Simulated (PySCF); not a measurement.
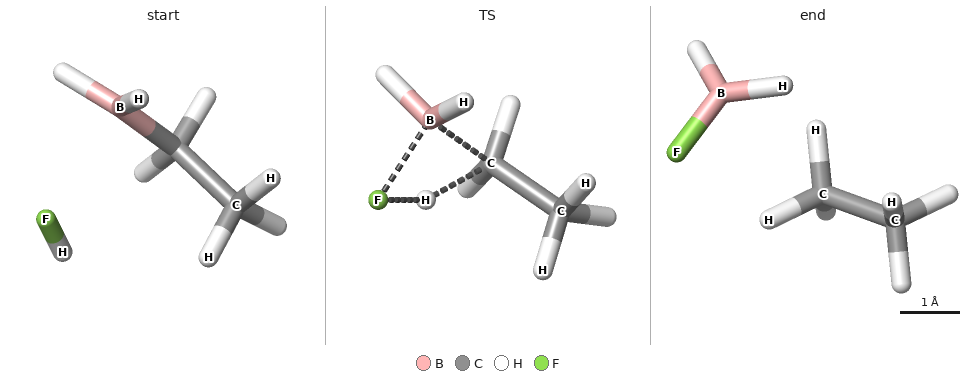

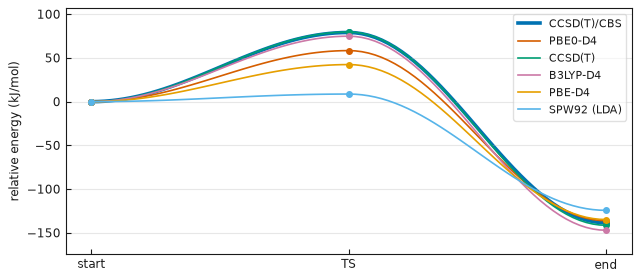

A reaction step of C2H8BF, with its energy diagram. Style: stick. Shown from a free direction. Dashed sticks mark bonds that form or break.

Stationary points at PBE0-D4/def2-TZVP, single-point energies with CCSD(T)/CBS, PBE0-D4, CCSD(T), B3LYP-D4, PBE-D4, SPW92 (LDA) (def2-TZVPP where no basis is named; PySCF 2.14.0). The energies are electronic, without zero-point or thermal terms, and both ends are the relaxed geometries reached downhill from the saddle, with any fragments still in contact. CCSD(T)/CBS stands for a frozen-core estimate: MP2 correlation extrapolated from def2-TZVPP and def2-QZVPP, CCSD(T) minus MP2 from the smaller set.

Describe the step and its energetics.

Counted by bonded pieces, the start holds C₂H₇B + HF and the end holds BH₂F + C₂H₆. From the start over the saddle to the end, bonds form: B–F (2.34 → 1.66 → 1.32 Å), C–H (2.75 → 1.43 → 1.09 Å). Bonds break: B–C (1.56 → 1.70 → 3.23 Å), F–H (0.92 → 1.13 → 2.85 Å). The saddle has one imaginary mode, 1102i cm⁻¹. The end the start keeps a soft imaginary mode of 79i cm⁻¹, so it isn't quite a minimum. With CCSD(T)/CBS the barrier is 79.1 kJ/mol from the start and 217.6 kJ/mol from the end, and the end lies 138.5 kJ/mol below the start.

```csv
level,barrier from the start (kJ/mol),barrier from the end (kJ/mol),the end less the start (kJ/mol)
CCSD(T)/CBS,79.1,217.6,−138.5
PBE0-D4,58.4,194.5,−136.1
CCSD(T),79.6,221.0,−141.3
B3LYP-D4,74.9,221.9,−147.0
PBE-D4,42.4,177.2,−134.8
SPW92 (LDA),8.7,133.0,−124.3
```

Against CCSD(T)/CBS, CCSD(T) comes closest on the barrier from the start (+0.5 kJ/mol) and SPW92 (LDA) misses most (−70.4 kJ/mol).

Limits of the set-up: the start holds two separate molecules, 2.3 Å apart at their closest, whose relative position is a soft coordinate.

Timing: 18 of the runs behind this (PySCF; inputs of 12 atoms) took 17 s to 19 min of wall time each (median 26 s), on 4 threads of Intel Xeon at 2.5 GHz. Of these: PBE0-D4/def2-TZVPP (3 runs), 23 to 27 s each; B3LYP-D4/def2-TZVPP (3 runs), 23 to 26 s each; PBE-D4/def2-TZVPP (3 runs), 26 to 28 s each; PBE0-D4/def2-TZVP vibrational analysis (3 runs), 8.1 to 9.5 min each; CCSD(T)/def2-TZVPP (3 runs), 16 to 19 min each. Each time covers all that its run computed. The hosts were shared with other jobs, which can slow a run.
